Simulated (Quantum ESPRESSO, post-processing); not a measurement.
# AlN, rock salt type, strained in the (001) plane: a series in biaxial strain in the plane, part 5 of 5

What law, if any, do the results for AlN, rock salt type, strained in the (001) plane follow against biaxial strain in the plane?

Quantum ESPRESSO 7.5; plane-wave DFT, PBE, GBRV ultrasoft pseudopotentials.

So far. Step 9 (Relaxing cell and ions, 3 %):  The last row is no step: it is a fresh SCF in the final cell with a new plane-wave basis, +1 meV from the row before.

The structure was built from a prototype and need not be the compound's stable phase.

## (10) Ground state, 3 %

File m7.scf.in:

```
&control
  prefix = 'm7.scf'
  outdir = './out'
  pseudo_dir = './pseudo'
  calculation = 'scf'
  tprnfor = .true.
/
&system
  ibrav = 0
  nat = 4
  ntyp = 2
  ecutwfc = 40
  ecutrho = 200
  occupations = 'fixed'
  nbnd = 12
/
&electrons
  conv_thr = 1e-09
  mixing_beta = 0.6
  electron_maxstep = 120
/
ATOMIC_SPECIES
  Al  26.9815  al_pbe_v1.uspp.F.UPF
  N   14.0070  n_pbe_v1.2.uspp.F.UPF
CELL_PARAMETERS angstrom
  2.96835779600000 0.00000000000000 0.00000000000000
  0.00000000000000 2.96835779600000 0.00000000000000
  0.00000000000000 0.00000000000000 3.98690470600000
ATOMIC_POSITIONS crystal
  Al  0.000000000000 0.000000000000 0.000000000000
  N   0.500000000000 0.500000000000 0.000000000000
  Al  0.500000000000 0.500000000000 0.500000000000
  N   0.000000000000 0.000000000000 0.500000000000
K_POINTS automatic
  8 8 6 0 0 0
```

The run is started by

```console
> OMP_NUM_THREADS=1 mpirun -n 4 pw.x -nk 4 -in m7.scf.in > m7.scf.out
```

What it wrote:

```text
[banner, memory and clock lines left out]
Program PWSCF v.7.5 starts
[...]
Message from routine setup:
[...]
number of electrons       =        16.00
     number of Kohn-Sham states=           12
     kinetic-energy cutoff     =      40.0000  Ry
     charge density cutoff     =     200.0000  Ry
[...]
number of k points=    60
[...]
Dense  grid:    11337 G-vectors     FFT dimensions: (  25,  25,  36)
[...]
Starting wfcs are   16 randomized atomic wfcs
[...]
estimated scf accuracy    <       0.86929050 Ry
[...]
estimated scf accuracy    <       0.25733602 Ry
[...]
estimated scf accuracy    <       0.00520135 Ry
[...]
estimated scf accuracy    <       0.00270157 Ry
[...]
estimated scf accuracy    <       0.00004178 Ry
[...]
estimated scf accuracy    <       0.00000269 Ry
[...]
estimated scf accuracy    <       0.00000365 Ry
[...]
estimated scf accuracy    <       0.00000152 Ry
[...]
estimated scf accuracy    <       0.00000002 Ry
[...]
highest occupied, lowest unoccupied level (ev):    10.4669   14.0969
!    total energy              =     -54.04384005 Ry
     estimated scf accuracy    <          1.6E-10 Ry
[...]
one-electron contribution =       4.82210982 Ry
     hartree contribution      =       9.29251155 Ry
     xc contribution           =     -19.83020702 Ry
     ewald contribution        =     -48.32825441 Ry
     convergence has been achieved in  10 iterations
[...]
Total force =     0.000000     Total SCF correction =     0.000000
[...]
```

It took 5.5 s on 4 MPI ranks of Arm Neoverse N1, shared host; peak memory 0.2 GiB; 22 s of CPU time.

Read from the output:

| Property | Result |
| --- | --- |
| free energy | -735.3039 eV |
| conduction bottom, on the run's zero | 14.10 eV |
| gap by band count | 3.630 eV |

## (11) Complex bands with pwcond.x, 3 %

File m7.cbs.in:

```
&inputcond
  outdir = './out'
  prefixl = 'm7.scf'
  band_file = 'm7.cbs'
  ikind = 0
  ewind = 4.0
  epsproj = 1e-05
  nz1 = 7
  energy0 = 7.05
  denergy = -0.15
/
3
  0.00000000 0.00000000 1.00000000
  0.50000000 0.00000000 1.00000000
  0.50000000 0.50000000 1.00000000
55
```

The run is started by

```console
> OMP_NUM_THREADS=1 mpirun -n 4 pwcond.x -in m7.cbs.in > m7.cbs.out
```

What it wrote:

```text
[banner, memory and clock lines left out]
Program PWCOND v.7.5 starts
[citation notice left out]

[...]
./out/m7.scf.save/

     IMPORTANT: XC functional enforced from input :
     Exchange-correlation= PBE
                           (   1   4   3   4   0   0   0)
     Any further DFT definition will be discarded
     Please, verify this is what you really want

     Reading collected, re-writing distributed wavefunctions

===== INPUT FILE containing the left lead =====

     GEOMETRY:

     lattice parameter (alat)  =       5.6094  a.u.
[...]
-0.4002976  -0.0000000   6.9000000
  -0.4588998  -0.0000000   6.9000000
   0.4897852   0.0000000   6.9000000
[... further energies and points left out ...]
---  E-Ef =   -0.9000000  k =    0.5000000   0.5000000
---  ie =         54  ik =          3
 Nchannels of the left tip =            0
 Right moving states:
   k1(2pi/a)   k2(2pi/a)   E-Ef (eV)
 Left moving states:
   k1(2pi/a)   k2(2pi/a)   E-Ef (eV)

---  E-Ef =   -1.0500000  k =    0.5000000   0.5000000
---  ie =         55  ik =          3
 Nchannels of the left tip =            0
 Right moving states:
   k1(2pi/a)   k2(2pi/a)   E-Ef (eV)
 Left moving states:
   k1(2pi/a)   k2(2pi/a)   E-Ef (eV)

[...]
```

Elapsed: 35 s, on 4 MPI ranks; peak memory 0.18 GiB.

K across = (0, 0) in the cell's reciprocal vectors; values within 0.0025 1/Å of each other count once, columns are sorted by size at each energy, a dash where no further value was kept. Table of Im kz of the slowest decaying states by energy, zero at the highest filled level of the SCF mesh:

```tsv
energy (eV)	decay 1 (Å⁻¹)	decay 2 (Å⁻¹)	decay 3 (Å⁻¹)
-1.05	0.748	1.28	2.16
0.00	0.016	0.019	0.185
1.05	0.304	0.443	0.567
1.95	0.333	0.463	0.556
3.00	0.289	0.313	0.629
4.05	0.219	0.508	0.666
4.95	0.115	0.679	1.78
6.00	0.677	1.70	1.73
7.05	0.062	0.657	1.61
```

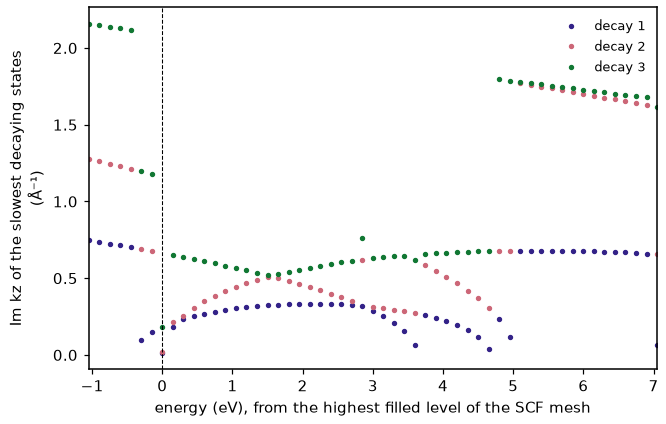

Im kz of the slowest decaying states against energy.

## (12) Relaxing cell and ions, 4 %

File m8.relax.in:

```
&control
  prefix = 'm8.relax'
  outdir = './out'
  pseudo_dir = './pseudo'
  nstep = 40
  forc_conv_thr = 0.001
  calculation = 'vc-relax'
/
&system
  ibrav = 0
  nat = 4
  ntyp = 2
  ecutwfc = 50
  ecutrho = 250
  occupations = 'fixed'
/
&electrons
  conv_thr = 1e-10
  mixing_beta = 0.6
  electron_maxstep = 120
/
&ions
/
&cell
  cell_dofree = 'z'
  press_conv_thr = 0.3
/
ATOMIC_SPECIES
  Al  26.9815  al_pbe_v1.uspp.F.UPF
  N   14.0070  n_pbe_v1.2.uspp.F.UPF
CELL_PARAMETERS angstrom
  2.99717680392000 0.00000000000000 0.00000000000000
  0.00000000000000 2.99717680392000 0.00000000000000
  0.00000000000000 0.00000000000000 4.07545141600000
ATOMIC_POSITIONS crystal
  Al  0.000000000000 0.000000000000 0.000000000000
  N   0.500000000000 0.500000000000 0.000000000000
  Al  0.500000000000 0.500000000000 0.500000000000
  N   0.000000000000 0.000000000000 0.500000000000
K_POINTS automatic
  8 8 6 0 0 0
```

The run is started by

```console
> OMP_NUM_THREADS=1 mpirun -n 4 pw.x -nk 4 -in m8.relax.in > m8.relax.out
```

What it wrote:

```text
[banner, memory and clock lines left out]
Program PWSCF v.7.5 starts
[...]
Message from routine setup:
[...]
number of electrons       =        16.00
     number of Kohn-Sham states=            8
     kinetic-energy cutoff     =      50.0000  Ry
     charge density cutoff     =     250.0000  Ry
[...]
number of k points=    60
[...]
Dense  grid:    16471 G-vectors     FFT dimensions: (  30,  30,  40)
[...]
Starting wfcs are   16 randomized atomic wfcs
[...]
estimated scf accuracy    <       0.88617854 Ry
[...]
estimated scf accuracy    <       0.25141261 Ry
[...]
estimated scf accuracy    <       0.01169252 Ry
[...]
estimated scf accuracy    <       0.01019969 Ry
[...]
estimated scf accuracy    <       0.00080496 Ry
[...]
estimated scf accuracy    <       0.00002924 Ry
[...]
estimated scf accuracy    <       0.00009811 Ry
[...]
estimated scf accuracy    <       0.00003716 Ry
[...]
estimated scf accuracy    <       0.00000185 Ry
[...]
estimated scf accuracy    <          1.2E-09 Ry
[...]
estimated scf accuracy    <       0.00000003 Ry
[...]
estimated scf accuracy    <          7.4E-09 Ry
[...]
estimated scf accuracy    <          7.3E-10 Ry
[...]
estimated scf accuracy    <          4.5E-10 Ry
[...]
highest occupied level (ev):     9.8941
!    total energy              =     -54.03723097 Ry
     estimated scf accuracy    <          3.5E-11 Ry
[...]
one-electron contribution =       3.92877929 Ry
     hartree contribution      =       9.42832792 Ry
     xc contribution           =     -19.71039991 Ry
     ewald contribution        =     -47.68393827 Ry
     convergence has been achieved in  15 iterations
[...]
Total force =     0.000000     Total SCF correction =     0.000000
[...]
estimated scf accuracy    <       0.00033943 Ry
[...]
estimated scf accuracy    <       0.00004408 Ry
[...]
estimated scf accuracy    <       0.00000341 Ry
[...]
estimated scf accuracy    <       0.00000023 Ry
[...]
estimated scf accuracy    <       0.00000018 Ry
[...]
estimated scf accuracy    <          7.8E-09 Ry
[...]
estimated scf accuracy    <          1.9E-10 Ry
[...]
estimated scf accuracy    <          7.3E-10 Ry
[...]
estimated scf accuracy    <          3.3E-10 Ry
[...]
highest occupied level (ev):    10.2150
!    total energy              =     -54.04004575 Ry
     estimated scf accuracy    <          5.6E-11 Ry
[...]
one-electron contribution =       4.34735750 Ry
     hartree contribution      =       9.37445748 Ry
     xc contribution           =     -19.77519999 Ry
     ewald contribution        =     -47.98666074 Ry
     convergence has been achieved in  10 iterations
[...]
Total force =     0.000000     Total SCF correction =     0.000000
[...]
estimated scf accuracy    <       0.00007230 Ry
[...]
estimated scf accuracy    <       0.00001052 Ry
[...]
estimated scf accuracy    <       0.00000077 Ry
[...]
estimated scf accuracy    <       0.00000008 Ry
[...]
estimated scf accuracy    <       0.00000004 Ry
[...]
estimated scf accuracy    <          3.4E-09 Ry
[...]
estimated scf accuracy    <          3.3E-10 Ry
[...]
estimated scf accuracy    <          2.0E-10 Ry
[...]
estimated scf accuracy    <          2.8E-11 Ry
[...]
estimated scf accuracy    <          8.6E-12 Ry
[...]
highest occupied level (ev):    10.3565
!    total energy              =     -54.04027220 Ry
     estimated scf accuracy    <          9.2E-15 Ry
[...]
one-electron contribution =       4.52729408 Ry
     hartree contribution      =       9.35344609 Ry
     xc contribution           =     -19.80481591 Ry
     ewald contribution        =     -48.11619646 Ry
     convergence has been achieved in  11 iterations
[...]
Total force =     0.000000     Total SCF correction =     0.000000
[...]
estimated scf accuracy    <       0.00000213 Ry
[...]
estimated scf accuracy    <       0.00000029 Ry
[...]
estimated scf accuracy    <       0.00000002 Ry
[...]
estimated scf accuracy    <          1.8E-09 Ry
[...]
estimated scf accuracy    <          8.7E-10 Ry
[...]
estimated scf accuracy    <          5.1E-11 Ry
[...]
estimated scf accuracy    <          7.8E-12 Ry
[...]
estimated scf accuracy    <          4.2E-12 Ry
[...]
highest occupied level (ev):    10.3327
!    total energy              =     -54.04028109 Ry
     estimated scf accuracy    <          5.9E-13 Ry
[...]
one-electron contribution =       4.49712230 Ry
     hartree contribution      =       9.35686715 Ry
     xc contribution           =     -19.79976928 Ry
     ewald contribution        =     -48.09450126 Ry
     convergence has been achieved in   9 iterations
[...]
Total force =     0.000000     Total SCF correction =     0.000000
[...]
estimated scf accuracy    <          4.3E-09 Ry
[...]
estimated scf accuracy    <          6.1E-10 Ry
[...]
estimated scf accuracy    <          4.3E-11 Ry
[...]
estimated scf accuracy    <          3.9E-12 Ry
[...]
estimated scf accuracy    <          1.6E-12 Ry
[...]
highest occupied level (ev):    10.3337
!    total energy              =     -54.04028111 Ry
     estimated scf accuracy    <          1.6E-13 Ry
[...]
one-electron contribution =       4.49847038 Ry
     hartree contribution      =       9.35671469 Ry
     xc contribution           =     -19.79999459 Ry
     ewald contribution        =     -48.09547159 Ry
     convergence has been achieved in   6 iterations
[...]
Total force =     0.000000     Total SCF correction =     0.000000
[...]
number of electrons       =        16.00
     number of Kohn-Sham states=            8
     kinetic-energy cutoff     =      50.0000  Ry
     charge density cutoff     =     250.0000  Ry
[...]
number of k points=    60
[...]
Dense  grid:    16053 G-vectors     FFT dimensions: (  30,  30,  40)
[...]
Starting wfcs are   16 randomized atomic wfcs
[...]
estimated scf accuracy    <       0.85346946 Ry
[...]
estimated scf accuracy    <       0.20239519 Ry
[...]
estimated scf accuracy    <       0.00926599 Ry
[...]
estimated scf accuracy    <       0.00751501 Ry
[...]
estimated scf accuracy    <       0.00036220 Ry
[...]
estimated scf accuracy    <       0.00042287 Ry
[...]
estimated scf accuracy    <       0.00006083 Ry
[...]
estimated scf accuracy    <       0.00000981 Ry
[...]
estimated scf accuracy    <       0.00000006 Ry
[...]
estimated scf accuracy    <       0.00000005 Ry
[...]
estimated scf accuracy    <       0.00000003 Ry
[...]
estimated scf accuracy    <          7.3E-09 Ry
[...]
estimated scf accuracy    <          2.0E-09 Ry
[...]
estimated scf accuracy    <          1.7E-10 Ry
[...]
estimated scf accuracy    <          2.2E-11 Ry
[...]
highest occupied level (ev):    10.3337
!    total energy              =     -54.04020847 Ry
     estimated scf accuracy    <          3.4E-13 Ry
[...]
one-electron contribution =       4.49861369 Ry
     hartree contribution      =       9.35662426 Ry
     xc contribution           =     -19.79997483 Ry
     ewald contribution        =     -48.09547160 Ry
     convergence has been achieved in  16 iterations
[...]
Total force =     0.000000     Total SCF correction =     0.000000
[...]
```

Elapsed: 32 s, on 4 MPI ranks; peak memory 0.23 GiB; 2.1 min of CPU time.

The steps of the relaxation:

```tsv
step	energy less that of the first step (eV)	largest force (eV/Å)	volume (Å³)
1	0.0000	0.0000	36.61
2	-0.0383	0.0000	35.85
3	-0.0414	0.0000	35.53
4	-0.0415	0.0000	35.58
5	-0.0415	0.0000	35.58
6	-0.0405	0.0000	35.58
```

```tsv
conventional cell, symmetrised	before	after	change
a (Å)	2.997	2.997	+0.0 %
b (Å)	2.997	2.997	+0.0 %
c (Å)	4.075	3.961	-2.8 %
volume (Å³/atom)	9.15	8.89	-2.8 %
```

Final coordinates:

```xyz
4
Lattice="2.9972 0.0000 0.0000 0.0000 2.9972 0.0000 0.0000 0.0000 3.9606" Properties=species:S:1:pos:R:3 pbc="T T T"
Al    0.0000    0.0000    0.0000
N     1.4986    1.4986    0.0000
Al    1.4986    1.4986    1.9803
N     0.0000    0.0000    1.9803
```

 The last row is no step: it is a fresh SCF in the final cell with a new plane-wave basis, +1 meV from the row before.

Numbers from this step:

```
free energy                    : -735.2545 eV
valence top, on the run's zero : 10.33 eV
```

## (13) Ground state, 4 %

File m8.scf.in:

```
&control
  prefix = 'm8.scf'
  outdir = './out'
  pseudo_dir = './pseudo'
  calculation = 'scf'
  tprnfor = .true.
/
&system
  ibrav = 0
  nat = 4
  ntyp = 2
  ecutwfc = 40
  ecutrho = 200
  occupations = 'fixed'
  nbnd = 12
/
&electrons
  conv_thr = 1e-09
  mixing_beta = 0.6
  electron_maxstep = 120
/
ATOMIC_SPECIES
  Al  26.9815  al_pbe_v1.uspp.F.UPF
  N   14.0070  n_pbe_v1.2.uspp.F.UPF
CELL_PARAMETERS angstrom
  2.99717680400000 0.00000000000000 0.00000000000000
  0.00000000000000 2.99717680400000 0.00000000000000
  0.00000000000000 0.00000000000000 3.96059341400000
ATOMIC_POSITIONS crystal
  Al  0.000000000000 0.000000000000 0.000000000000
  N   0.500000000000 0.500000000000 0.000000000000
  Al  0.500000000000 0.500000000000 0.500000000000
  N   0.000000000000 0.000000000000 0.500000000000
K_POINTS automatic
  8 8 6 0 0 0
```

The run is started by

```console
> OMP_NUM_THREADS=1 mpirun -n 4 pw.x -nk 4 -in m8.scf.in > m8.scf.out
```

What it wrote:

```text
[banner, memory and clock lines left out]
Program PWSCF v.7.5 starts
[...]
Message from routine setup:
[...]
number of electrons       =        16.00
     number of Kohn-Sham states=           12
     kinetic-energy cutoff     =      40.0000  Ry
     charge density cutoff     =     200.0000  Ry
[...]
number of k points=    60
[...]
Dense  grid:    11485 G-vectors     FFT dimensions: (  25,  25,  36)
[...]
Starting wfcs are   16 randomized atomic wfcs
[...]
estimated scf accuracy    <       0.87610837 Ry
[...]
estimated scf accuracy    <       0.26751046 Ry
[...]
estimated scf accuracy    <       0.00531674 Ry
[...]
estimated scf accuracy    <       0.00275929 Ry
[...]
estimated scf accuracy    <       0.00005411 Ry
[...]
estimated scf accuracy    <       0.00000438 Ry
[...]
estimated scf accuracy    <       0.00000395 Ry
[...]
estimated scf accuracy    <       0.00000183 Ry
[...]
estimated scf accuracy    <       0.00000003 Ry
[...]
estimated scf accuracy    <          1.9E-09 Ry
[...]
highest occupied, lowest unoccupied level (ev):    10.3341   13.7686
!    total energy              =     -54.03989659 Ry
     estimated scf accuracy    <          3.2E-10 Ry
[...]
one-electron contribution =       4.49925354 Ry
     hartree contribution      =       9.35619457 Ry
     xc contribution           =     -19.79987310 Ry
     ewald contribution        =     -48.09547161 Ry
     convergence has been achieved in  11 iterations
[...]
Total force =     0.000000     Total SCF correction =     0.000000
[...]
```

Wall time 5.8 s (4 MPI ranks); peak memory 0.2 GiB; 23 s of CPU time.

Numbers from this step:

- free energy: -735.2502 eV
- conduction bottom, on the run's zero: 13.77 eV
- gap by band count: 3.435 eV

## (14) Complex band structure, 4 %

m8.cbs.in, as its differences from the input of step 11:

```diff
@@ -2,4 +2,4 @@
   outdir = './out'
-  prefixl = 'm7.scf'
-  band_file = 'm7.cbs'
+  prefixl = 'm8.scf'
+  band_file = 'm8.cbs'
   ikind = 0
```

The run is started by

```console
> OMP_NUM_THREADS=1 mpirun -n 4 pwcond.x -in m8.cbs.in > m8.cbs.out
```

What it wrote:

```text
[banner, memory and clock lines left out]
Program PWCOND v.7.5 starts
[citation notice left out]

[...]
./out/m8.scf.save/

     IMPORTANT: XC functional enforced from input :
     Exchange-correlation= PBE
                           (   1   4   3   4   0   0   0)
     Any further DFT definition will be discarded
     Please, verify this is what you really want

     Reading collected, re-writing distributed wavefunctions

===== INPUT FILE containing the left lead =====

     GEOMETRY:

     lattice parameter (alat)  =       5.6638  a.u.
[...]
0.4688069   0.0000000   6.9000000
 Left moving states:
   k1(2pi/a)   k2(2pi/a)   E-Ef (eV)
  -0.4688069  -0.0000000   6.9000000
[... further energies and points left out ...]
---  E-Ef =   -0.9000000  k =    0.5000000   0.5000000
---  ie =         54  ik =          3
 Nchannels of the left tip =            0
 Right moving states:
   k1(2pi/a)   k2(2pi/a)   E-Ef (eV)
 Left moving states:
   k1(2pi/a)   k2(2pi/a)   E-Ef (eV)

---  E-Ef =   -1.0500000  k =    0.5000000   0.5000000
---  ie =         55  ik =          3
 Nchannels of the left tip =            0
 Right moving states:
   k1(2pi/a)   k2(2pi/a)   E-Ef (eV)
 Left moving states:
   k1(2pi/a)   k2(2pi/a)   E-Ef (eV)

[...]
```

Wall time 35 s (4 MPI ranks); peak memory 0.18 GiB; 2.3 min of CPU time.

K across = (0, 0) in the cell's reciprocal vectors; values within 0.0025 1/Å of each other count once, columns are sorted by size at each energy, a dash where no further value was kept. The Im kz of the slowest decaying states by energy, zero at the highest filled level of the SCF mesh:

```tsv
energy (eV)	decay 1 (Å⁻¹)	decay 2 (Å⁻¹)	decay 3 (Å⁻¹)
-1.05	0.712	1.26	2.12
0.00	0.019	0.21	0.631
1.05	0.311	0.44	0.534
1.95	0.332	0.427	0.553
3.00	0.236	0.301	0.626
4.05	0.18	0.476	0.665
4.95	0.678	1.75	1.76
6.00	0.677	1.67	1.70
7.05	0.12	0.659	1.58
```

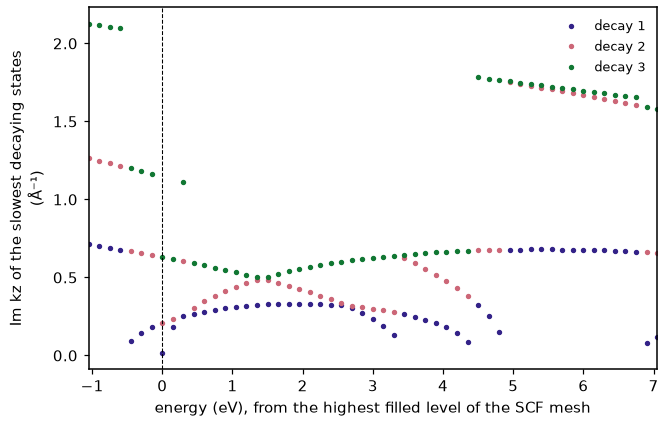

Im kz of the slowest decaying states against energy.

## (15) The series side by side

The series in one table, energies over the lowest:

```tsv
biaxial strain in the plane	energy (eV)	gap on the mesh (eV)	peak of the slowest decay at Γ (1/Å)	energy of that peak over the valence top (eV)	peak of the slowest decay at (1/2, 0) (1/Å)
-4 %	0.1830	4.293	0.32	2.7	-
-3 %	0.0990	4.285	0.325	2.7	-
-2 %	0.0426	4.29	0.329	2.55	-
-1 %	0.0104	4.307	0.332	2.55	-
0 %	0.0000	4.334	0.334	2.7	0.412
1 %	0.0088	4.079	0.335	2.4	0.417
2 %	0.0345	3.845	0.335	2.25	0.422
3 %	0.0751	3.63	0.334	2.1	0.425
4 %	0.1288	3.435	0.332	1.8	0.428
```

## (16) A check by hand

Within ±2 % E = 96.3 eV × ε². With E = V M ε² for equal strain along both axes, M = 96.3/33.85 Å³ × 160.2 = 456 GPa.

## (17) Results

```yaml
gap_on_the_mesh_at_minus_4_and_at_4: 4.29, 3.43 eV
peak_of_the_slowest_decay_at_gamma_at_minus_4_and_at_4: 0.32, 0.33 1/Å
energy_of_that_peak_over_the_valence_top_at_minus_4_and_at_4: 2.70, 1.80 eV
peak_of_the_slowest_decay_at_1_over_2_0_at_0_and_at_4: 0.41, 0.43 1/Å
biaxial_modulus_with_c_free: 456 GPa
```

What this shows: The series holds 9 members (PBE, GBRV ultrasoft). From -4 % to 4 % the gap on the mesh goes from 4.29 to 3.43 eV by way of 4.33 at 0 %. Strain of either sign splits the degenerate band edges, which is one way to get a peak at zero. From -4 % to 4 % the peak of the slowest decay at Γ goes from 0.32 to 0.33 1/Å by way of 0.34 at 1 %. From -4 % to 4 % the energy of that peak over the valence top goes from 2.70 to 1.80 eV, not quite steadily. From 0 % to 4 % the peak of the slowest decay at (1/2, 0) rises from 0.41 to 0.43 1/Å. Atoms keep their symmetric sites, so polar or tilted distortions are left out; semilocal gaps and decay constants are too small; no spin-orbit coupling; three points across.

[Logs are printed without paths, hosts, clocks, repeated set-up lines and the standing remarks that a program may print on its own settings, such as how far it seeks lower states.]

[Hosts, paths, dates, database ids (printed as entryN), source tags and the programs' standing remarks are cut or masked in the printed files.]

[Maps of the electrostatic potential energy from the unnamed code leave out the sawtooth potential of an applied field or a dipole correction, so their vacuum need not be flat; planar profiles and work functions include it.]
